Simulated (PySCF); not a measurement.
Atomic calculation, with input and output: P⁺

System: P⁺, configuration 1s2 2s2 2p6 3s1 3p2 3d1, multiplicity 5.
Method: unrestricted PBE0, aug-cc-pV(T+d)Z plus 1 even-tempered diffuse shell per l, non-relativistic, point nucleus (PySCF).

## Input
```python
from pyscf import gto, scf, dft, mp, cc
import basis_set_exchange as bse
mol = gto.M(atom="P 0 0 0", charge=1, spin=4, symmetry="D2h",
            basis=gto.basis.parse(bse.get_basis("aug-cc-pV(T+d)Z", elements=["P"], fmt="nwchem", augment_diffuse=1)))
mf = dft.UKS(mol, xc="PBE0")
mf.irrep_nelec = {'Ag': (4, 2), 'B1u': (1, 1), 'B2u': (2, 1), 'B3u': (2, 1)}
mf.kernel()
```

The script is an equivalent of what the driver set up; the driver started from orbitals of its own, so the log can be shorter than this script's would be, and it computed the properties (radii, ⟨L²⟩, response) afterwards. It held the occupations shell by shell, which the script's counts by irreducible representation don't always enforce.

Hardware: 1 CPU thread, shared host.

## Output (extracts)
```
damping factor = 0
level_shift factor = 0
DIIS = <class 'pyscf.scf.diis.CDIIS'>
diis_start_cycle = 1
diis_space = 10
diis_damp = 0
SCF conv_tol = 1e-09
SCF conv_tol_grad = None
number electrons alpha = 9  beta = 5
XC functionals = PBE0
    C. Adamo and V. Barone.,  J. Chem. Phys. 110, 6158 (1999)
    M. Ernzerhof and G. E. Scuseria.,  J. Chem. Phys. 110, 5029 (1999)
cycle= 1 E= -340.12866049242  delta_E= -0.00436  |g|= 0.0166  |ddm|= 0.199
cycle= 2 E= -340.129520920481  delta_E= -0.00086  |g|= 0.00655  |ddm|= 0.129
cycle= 3 E= -340.130129498226  delta_E= -0.000609  |g|= 0.00567  |ddm|= 0.105
cycle= 4 E= -340.130754501935  delta_E= -0.000625  |g|= 0.00518  |ddm|= 0.126
cycle= 5 E= -340.131957791197  delta_E= -0.0012  |g|= 0.0036  |ddm|= 0.682
cycle= 6 E= -340.131992257118  delta_E= -3.45e-05  |g|= 0.000786  |ddm|= 0.181
cycle= 7 E= -340.13200825286  delta_E= -1.6e-05  |g|= 0.000149  |ddm|= 0.0715
cycle= 8 E= -340.132008297733  delta_E= -4.49e-08  |g|= 8.04e-05  |ddm|= 0.00113
cycle= 9 E= -340.132008340946  delta_E= -4.32e-08  |g|= 3.46e-05  |ddm|= 0.00525
cycle= 10 E= -340.132008349653  delta_E= -8.71e-09  |g|= 2.27e-07  |ddm|= 0.00154
cycle= 11 E= -340.132008349653  delta_E= -4.55e-13  |g|= 4.19e-08  |ddm|= 4.7e-06
converged SCF energy = -340.132008349653  <S^2> = 6.0000112  2S+1 = 5.0000045
```

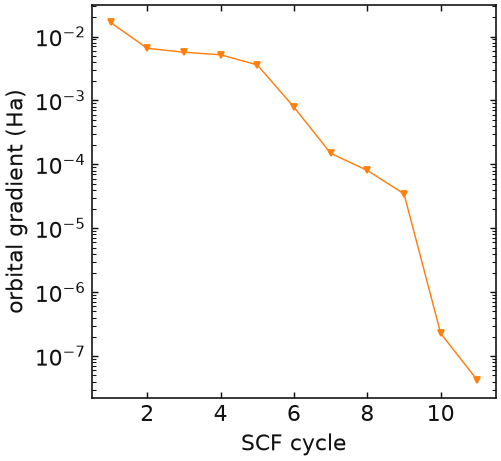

**Figure 1.** Convergence: orbital gradient against the SCF cycle. The residual falls at every step. It goes from 0.017 to 4.2×10⁻⁸ in 11 steps.

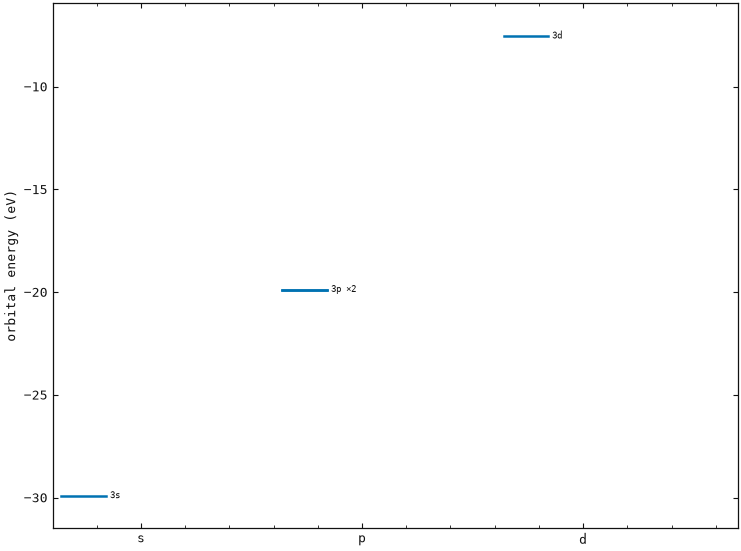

**Figure 2.** Orbital energies of the mean field, from the top down to −29.9 eV, by angular momentum, α spin at the left of each column and β at the right; ×n counts the orbitals under one label. Empty levels that the record names by l alone aren't drawn. The highest filled orbital is 3d α at −7.52 eV, the lowest empty one s β at −20.1 eV.

## Key numbers

```
      quantity                    value
       outcome                converged
  total energy      −340.132008 hartree
kinetic energy       339.261298 hartree
          ⟨S²⟩                    6.000
          ⟨L²⟩                     6.35
SCF iterations                       11
      CPU time  3.1 s (integrals apart)
```

## Notes

The driver held the occupations shell by shell, and empty p levels lie below the filled 3d. This is not the ground configuration of the species. ⟨L²⟩ departs from that of the intended term, so the determinant mixes terms. To bear in mind: populations left the configuration by 0.27 electrons.
